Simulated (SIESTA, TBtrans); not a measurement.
# 9 atomic layers of AlP(001), P-terminated, between Fe(100) leads (relaxed at zero bias, lead layers held): electron transport, part 2 of 4

Aim: how much does the transmission of 9 atomic layers of AlP(001), P-terminated, between Fe(100) leads (relaxed at zero bias, lead layers held) hang on the level of theory, and what does each level cost? The current runs along the third cell vector; the first and last atoms are layers of the leads.

SIESTA 5.4.2 and TBtrans 5.4.2; PBE, numerical atomic orbitals (DZP), PseudoDojo norm-conserving files converted to PSML; other levels are named step by step (the session's first sound run).

So far. Step 2 (Relaxation with the leads held): The path lists 10 of the run's 14 geometries, picked evenly, with step numbers rebuilt afterwards that can be off by one. From the first geometry to the last the energy changes by -0.651 eV. Step 3 (One principal layer of the lead): SIESTA lists orbital radii in bohr. The longest on the lead's atoms, 6.58 bohr, is 3.48 Å, so two such orbitals overlap up to 6.96 Å; the nearest atoms of layers two apart are 10.11 Å apart.

### Step 4. The junction at zero bias, case PBE, DZP, periodic

This step: PBE, numerical atomic orbitals (DZP), PseudoDojo norm-conserving files converted to PSML; periodic run of the junction (SIESTA 5.4.2).

System of this step: 9 atomic layers of AlP(001), P-terminated, between Fe(100) leads as built, then relaxed. The cell holds 43 atoms: 34 Fe, 5 P and 4 Al. Its edges and angles: a = 4.002 Å, b = 4.002 Å, c = 36.286 Å, α = 90.0°, β = 90.0°, γ = 90.0°. Regions: left electrode layer, 12 atoms (12 Fe); scattering region, 19 atoms (10 Fe, 5 P and 4 Al); right electrode layer, 12 atoms (12 Fe). The structure's axis is c.

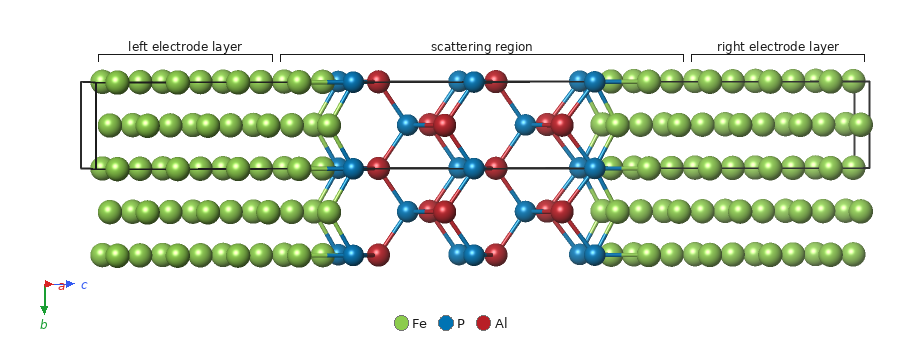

The cell of this step (iron green, phosphorus blue, aluminium red). 1×2×1 cells are drawn. Some periodic images of atoms are drawn too.

The junction runs as a periodic cell, and its Hamiltonian is saved for the transmission.

The input, DEV.fdf:

```
SystemLabel DEV
NumberOfAtoms 43
NumberOfSpecies 3
%block ChemicalSpeciesLabel
  1 26 Fe
  2 15 P
  3 13 Al
%endblock ChemicalSpeciesLabel
LatticeConstant 1.0 Ang
%block LatticeVectors
  4.002224 0.000000 0.000000
  0.000000 4.002224 0.000000
  0.000000 0.000000 36.285825
%endblock LatticeVectors
AtomicCoordinatesFormat Ang
%block AtomicCoordinatesAndAtomicSpecies
  0.000000 0.000000 0.707500 1
  2.001112 2.001112 0.707500 1
  2.001112 0.000000 2.122500 1
  0.000000 2.001112 2.122500 1
  0.000000 0.000000 3.537500 1
  2.001112 2.001112 3.537500 1
  2.001112 0.000000 4.952500 1
  0.000000 2.001112 4.952500 1
  0.000000 0.000000 6.367500 1
  2.001112 2.001112 6.367500 1
  2.001112 0.000000 7.782500 1
  0.000000 2.001112 7.782500 1
  -0.000000 0.000000 9.231392 1
  2.001112 2.001112 9.237559 1
  2.001112 -0.000000 10.692516 1
  -0.000000 2.001112 10.629944 1
  -0.000000 0.000000 11.771084 2
  2.001112 0.000000 13.304168 3
  2.001112 2.001112 14.671774 2
  -0.000000 2.001112 16.056305 3
  -0.000000 -0.000000 17.435126 2
  2.001112 0.000000 18.814770 3
  2.001112 2.001112 20.199641 2
  -0.000000 2.001112 21.567486 3
  -0.000000 -0.000000 23.097058 2
  2.001112 -0.000000 24.221905 1
  0.000000 2.001112 24.167163 1
  0.000000 0.000000 25.633256 1
  2.001112 2.001112 25.602369 1
  2.001112 0.000000 27.050771 1
  0.000000 2.001112 27.057187 1
  0.000000 0.000000 28.503325 1
  2.001112 2.001112 28.503325 1
  2.001112 0.000000 29.918325 1
  0.000000 2.001112 29.918325 1
  0.000000 0.000000 31.333325 1
  2.001112 2.001112 31.333325 1
  2.001112 0.000000 32.748325 1
  0.000000 2.001112 32.748325 1
  0.000000 0.000000 34.163325 1
  2.001112 2.001112 34.163325 1
  2.001112 0.000000 35.578325 1
  0.000000 2.001112 35.578325 1
%endblock AtomicCoordinatesAndAtomicSpecies
%block DM.InitSpin
  1 2.50
  2 2.50
  3 2.50
  4 2.50
  5 2.50
  6 2.50
  7 2.50
  8 2.50
  9 2.50
  10 2.50
  11 2.50
  12 2.50
  13 2.50
  14 2.50
  15 2.50
  16 2.50
  26 2.50
  27 2.50
  28 2.50
  29 2.50
  30 2.50
  31 2.50
  32 2.50
  33 2.50
  34 2.50
  35 2.50
  36 2.50
  37 2.50
  38 2.50
  39 2.50
  40 2.50
  41 2.50
  42 2.50
  43 2.50
%endblock DM.InitSpin
XC.Functional GGA
XC.Authors PBE
PAO.BasisSize DZP
PAO.EnergyShift 0.01 Ry
PAO.SplitNorm 0.15
Mesh.Cutoff 300 Ry
ElectronicTemperature 300 K
Spin polarized
MaxSCFIterations 200
SCF.MustConverge true
SCF.DM.Tolerance 0.0001
SCF.H.Tolerance 0.001 eV
SCF.Mixer.Method Pulay
SCF.Mixer.Weight 0.05
SCF.Mixer.History 10
WriteMullikenPop 1
%block kgrid.MonkhorstPack
  6 0 0 0.0
  0 6 0 0.0
  0 0 2 0.0
%endblock kgrid.MonkhorstPack
%block TS.Elecs
  Left
  Right
%endblock TS.Elecs
%block TS.Elec.Left
  HS ELEC.TSHS
  DM-init bulk
  chemical-potential Left
  semi-inf-direction -A3
  electrode-position 1
  bulk true
  Eta 0.0001 eV
  Out-of-core true
  tbt.Out-of-core false
%endblock TS.Elec.Left
%block TS.Elec.Right
  HS ELEC.TSHS
  DM-init bulk
  chemical-potential Right
  semi-inf-direction +A3
  electrode-position end -1
  bulk true
  Eta 0.0001 eV
  Out-of-core true
  tbt.Out-of-core false
%endblock TS.Elec.Right
%block TS.ChemPots
  Left
  Right
%endblock TS.ChemPots
%block TS.ChemPot.Left
  mu V/2
  contour.eq
    begin
      C-Left
      T-Left
    end
%endblock TS.ChemPot.Left
%block TS.Contour.C-Left
  part circle
  from -110.0 eV + V/2 to -10 kT + V/2
  points 40
  method g-legendre
%endblock TS.Contour.C-Left
%block TS.Contour.T-Left
  part tail
  from prev to inf
  points 10
  method g-fermi
%endblock TS.Contour.T-Left
%block TS.ChemPot.Right
  mu -V/2
  contour.eq
    begin
      C-Right
      T-Right
    end
%endblock TS.ChemPot.Right
%block TS.Contour.C-Right
  part circle
  from -110.0 eV - V/2 to -10 kT - V/2
  points 40
  method g-legendre
%endblock TS.Contour.C-Right
%block TS.Contour.T-Right
  part tail
  from prev to inf
  points 10
  method g-fermi
%endblock TS.Contour.T-Right
TS.Elecs.Neglect.Principal true
TS.Contours.Eq.Pole 2.5 eV
%block TS.Contours.nEq
  neq
%endblock TS.Contours.nEq
%block TS.Contour.nEq.neq
  part line
  from -|V|/2 - 5 kT to |V|/2 + 5 kT
  delta 0.02 eV
  method mid-rule
%endblock TS.Contour.nEq.neq
Diag.ParallelOverK true
SaveElectrostaticPotential true
DM.UseSaveDM true
SolutionMethod diagon
TS.HS.Save true
```

Launch:

```sh
> OMP_NUM_THREADS=1 mpirun -n 4 siesta DEV.fdf > periodic.scf0.out
```

Output:

```text
[set-up: chosen lines alone; mixer, timer, moment and ruler lines and repeats of a warning are left out throughout]
                           *  WELCOME TO SIESTA  *
reinit: Reading from file DEV.fdf
reinit: System Label: DEV
Semicore shell(s) with  8 electrons included in the valence for Fe
# WARNING: This information might be incomplete!
siesta: System type = bulk
initatomlists: Number of atoms, orbitals, and projectors:     43   763   774
redata: Spin configuration                          = collinear
redata: Mesh Cutoff                                 =   300.0000 Ry
redata: Max. number of SCF Iter                     =      200
Total number of electrons:   581.000000
siesta: k-grid: Number of k-points = 46
Attempting to read DM from file... Failed...
InitMesh: MESH = 48 x 48 x 384 = 884736
InitMesh: Mesh cutoff (required, used) =   300.000   309.521 Ry
[...]
iscf     Eharris(eV)        E_KS(eV)     FreeEng(eV)     dDmax    Ef(eV) dHmax(eV)
   scf:    1  -116011.950766  -116796.775987  -116796.865444  0.811361 -2.339282 94.045408
   scf:    2    -9980.851111   -82756.039119   -82756.160225  0.889996 -3.862740**********
   scf:    3   -97246.842760  -115195.966564  -115196.071983  0.925240 -2.959123329.991743
   scf:    4  -117114.008783  -116873.097168  -116873.172162  0.373790 -3.045803 92.014759
   scf:    5  -116494.450544  -116830.535688  -116830.608610  0.083921 -3.115871120.067261
   scf:    6  -117081.385162  -117048.598869  -117048.665329  0.080419 -3.214509 35.270977
   scf:    7  -117051.899037  -117077.683266  -117077.763106  0.115433 -3.583580 30.448586
   scf:    8  -117038.797099  -117076.780914  -117076.866887  0.121835 -3.889930 35.432434
   scf:    9  -117120.496617  -117103.922524  -117104.006998  0.065133 -4.269563 24.684055
   scf:   10  -117124.927416  -117122.401930  -117122.488623  0.056045 -4.412451  6.042542
   scf:   11  -117121.148515  -117123.099326  -117123.189158  0.023245 -4.482077  6.571060
   scf:   12  -117120.050027  -117123.794986  -117123.886169  0.027293 -4.465685  6.422042
[... 40 further cycles ...]
   scf:   53  -117125.218177  -117125.218073  -117125.303544  0.000419 -4.496520  0.013135
   scf:   54  -117125.218289  -117125.218181  -117125.303554  0.000629 -4.496603  0.010801
   scf:   55  -117125.218322  -117125.218253  -117125.303560  0.000372 -4.496644  0.007786
   scf:   56  -117125.218402  -117125.218326  -117125.303564  0.000419 -4.496691  0.003167
   scf:   57  -117125.218467  -117125.218395  -117125.303568  0.000378 -4.496735  0.003854
   scf:   58  -117125.218506  -117125.218449  -117125.303568  0.000329 -4.496751  0.003995
   scf:   59  -117125.218569  -117125.218509  -117125.303573  0.000256 -4.496795  0.004764
   scf:   60  -117125.218455  -117125.218480  -117125.303579  0.000371 -4.496793  0.003998
   scf:   61  -117125.218559  -117125.218519  -117125.303580  0.000229 -4.496812  0.001768
   scf:   62  -117125.218403  -117125.218458  -117125.303583  0.000476 -4.496785  0.001692
   scf:   63  -117125.218393  -117125.218424  -117125.303584  0.000384 -4.496759  0.001165
   scf:   64  -117125.218423  -117125.218424  -117125.303585  0.000055 -4.496757  0.000961
SCF Convergence by DM+H criterion
max |DM_out - DM_in|         :     0.0000549083
max |H_out - H_in|      (eV) :     0.0009609045
SCF cycle converged after 64 iterations
[...]
siesta: E_KS(eV) =          -117125.2184
[...]
Max    0.242364    constrained
[...]
[... cut ...]
[...]
siesta: Final energy (eV):
siesta:  Band Struct. =  -20079.743981
siesta:       Kinetic =   53749.301991
siesta:       Hartree =  458680.089033
siesta:         Edftu =       0.000000
siesta:       Eso     =       0.000000
siesta:    Ext. field =       0.000000
siesta:         Exch. =  -15916.190973
siesta:         Corr. =    -938.049895
siesta:     Bulk bias =       0.000000
siesta:   Exch.-corr. =  -16854.240869
siesta:  Ion-electron = -974245.212655
siesta:       Ion-ion =  361544.844077
siesta:       Ekinion =       0.000000
siesta: D3 dispersion =       0.000000
siesta:         Total = -117125.218424
siesta:         Fermi =      -4.496757
[...]
WARNING: BASIS_ENTHALPY and BASIS_HARRIS_ENTHALPY files are deprecated. They will be removed in future releases.
[...]
Job completed
Job completed
```

Elapsed: 36 min, on 4 MPI ranks of Arm Neoverse V2, shared host; peak memory 1.9 GiB.

Numbers from this step:

```yaml
free_energy: -117125.3036 eV
fermi_energy: -4.497 eV
orbitals: 763
```

Mulliken moment by element, in μB:

```csv
element,atoms,mean,spread (r.m.s.),least,largest
Fe,34,2.22,0.15,1.64,2.40
P,5,-0.04,0.05,-0.10,0.00
Al,4,-0.02,0.02,-0.04,-0.01
```

The atoms farthest from the mean of their element:

```csv
atom,"x, y, z (Å)",Mulliken moment (μB)
Fe27,"0.00, 2.00, 24.17",1.64
Fe15,"2.00, 0.00, 10.69",1.72
Fe30,"2.00, 0.00, 27.05",2.40
Fe13,"0.00, 0.00, 9.23",2.39
Fe28,"0.00, 0.00, 25.63",2.38
Fe31,"0.00, 2.00, 27.06",2.37
Fe12,"0.00, 2.00, 7.78",2.37
Fe14,"2.00, 2.00, 9.24",2.36
```

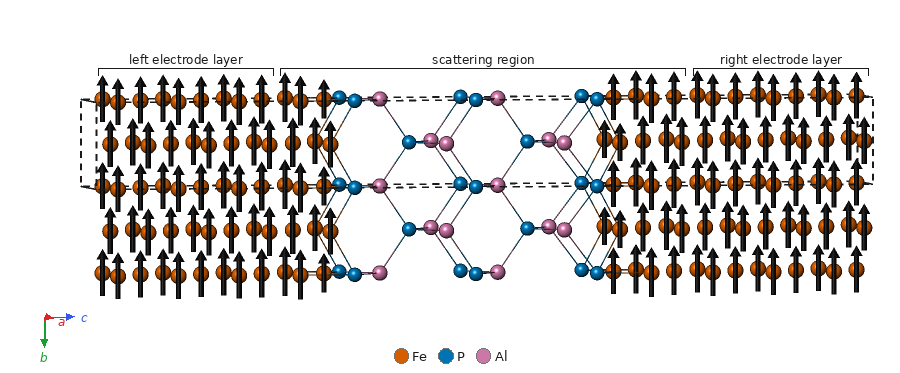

Mulliken moment as arrows, the longest 2.40 μB. Up and down stand for the sign. Arrows give size and sign along the axis of quantisation, drawn up and down the page. 1×2×1 cells are drawn. Some periodic images of atoms are drawn too.

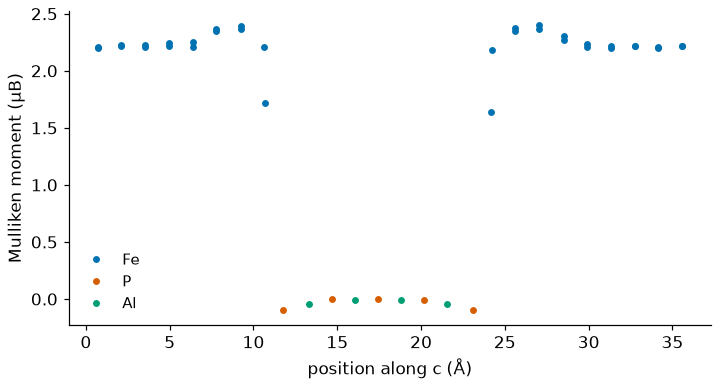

Mulliken moment along the cell.

This run is periodic; the leads' self-energies come in only at the next step.

[end of part 2 of 4]

[Logs are printed without paths, hosts, clocks, repeated set-up lines and the standing remarks that a program may print on its own settings, such as how far it seeks lower states.]

[Hosts, paths, dates, database ids (printed as entryN), source tags and the programs' standing remarks are cut or masked in the printed files.]

[The hand estimate by Mott's formula is printed only where it lies within 25 % of the full integral.]
